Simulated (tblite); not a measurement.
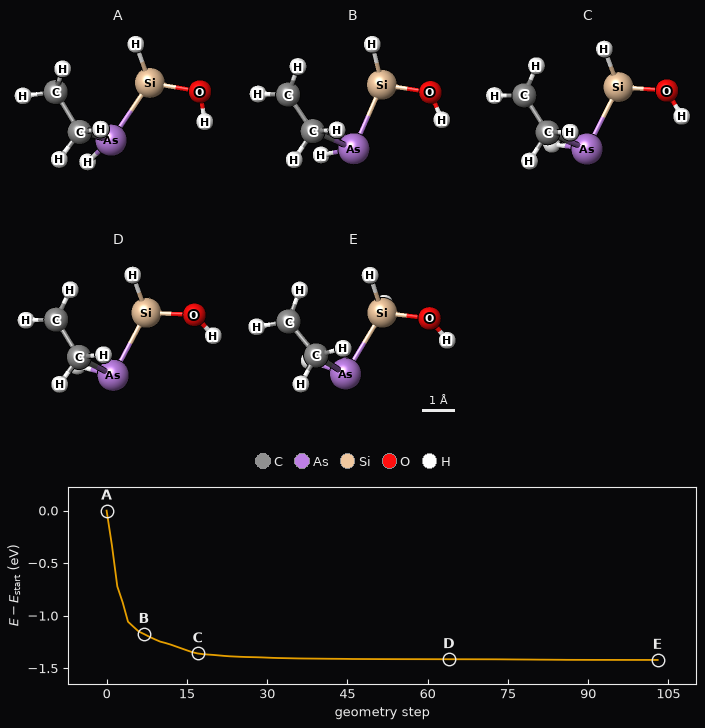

Frames of a relaxation of C$_{2}$H$_{8}$AsOSi (multiplicity 2), marked on the history of the run. A ball-and-stick model, seen at a tilt.

Level of theory: tblite 0.8.0, GFN2-xTB geometry optimisation, gas phase. 

> Describe the path.

The energy falls by 1.420 eV in 103 geometry steps. An H atom moves most after the best rigid fit: 0.93 Å. Largest moves by element: H 0.93 Å, As 0.33 Å, O 0.24 Å, Si 0.23 Å, C 0.19 Å. Among the contacts that change: As–C 1.951 → 2.150 Å, C–C 1.504 → 1.416 Å, O–Si 1.721 → 1.636 Å, H–O 0.994 → 0.953 Å. Among the angles between lasting bonds that change: C–As–H 116.0° → 93.7°, Si–As–H 115.3° → 93.4°, Si–O–H 104.5° → 121.4°. From step 0 to 7: the As atom moves most (0.37 Å), energy −1.174 eV. From step 7 to 17: an H atom moves most (0.39 Å), energy −0.184 eV. From step 17 to 64: an H atom moves most (0.27 Å), energy −0.055 eV. From step 64 to 103: an H atom moves most (0.30 Å), energy −0.007 eV.

```json
{"step": "0", "E − E(0), eV": "0.0000"}
{"step": "1", "E − E(0), eV": "-0.3320"}
{"step": "2", "E − E(0), eV": "-0.7206"}
{"step": "3", "E − E(0), eV": "-0.8719"}
{"step": "4", "E − E(0), eV": "-1.0564"}
{"step": "5", "E − E(0), eV": "-1.1035"}
{"step": "6", "E − E(0), eV": "-1.1494"}
{"step": "7", "E − E(0), eV": "-1.1737"}
{"step": "8", "E − E(0), eV": "-1.1998"}
{"step": "9", "E − E(0), eV": "-1.2235"}
{"step": "10", "E − E(0), eV": "-1.2454"}
{"step": "15", "E − E(0), eV": "-1.3285"}
{"step": "20", "E − E(0), eV": "-1.3725"}
{"step": "25", "E − E(0), eV": "-1.3901"}
{"step": "30", "E − E(0), eV": "-1.3980"}
{"step": "34", "E − E(0), eV": "-1.4036"}
{"step": "39", "E − E(0), eV": "-1.4074"}
{"step": "44", "E − E(0), eV": "-1.4097"}
{"step": "49", "E − E(0), eV": "-1.4115"}
{"step": "54", "E − E(0), eV": "-1.4122"}
{"step": "59", "E − E(0), eV": "-1.4127"}
{"step": "64", "E − E(0), eV": "-1.4131"}
{"step": "69", "E − E(0), eV": "-1.4136"}
{"step": "74", "E − E(0), eV": "-1.4144"}
{"step": "79", "E − E(0), eV": "-1.4164"}
{"step": "83", "E − E(0), eV": "-1.4178"}
{"step": "88", "E − E(0), eV": "-1.4193"}
{"step": "93", "E − E(0), eV": "-1.4196"}
{"step": "98", "E − E(0), eV": "-1.4198"}
{"step": "103", "E − E(0), eV": "-1.4200"}
```

Cost: the GFN2-xTB geometry optimisation behind this (13 atoms in its input) needed 0.84 s on one thread of Arm Neoverse N1, with a peak memory of 0.18 GiB. The host was shared, so the time is rough.
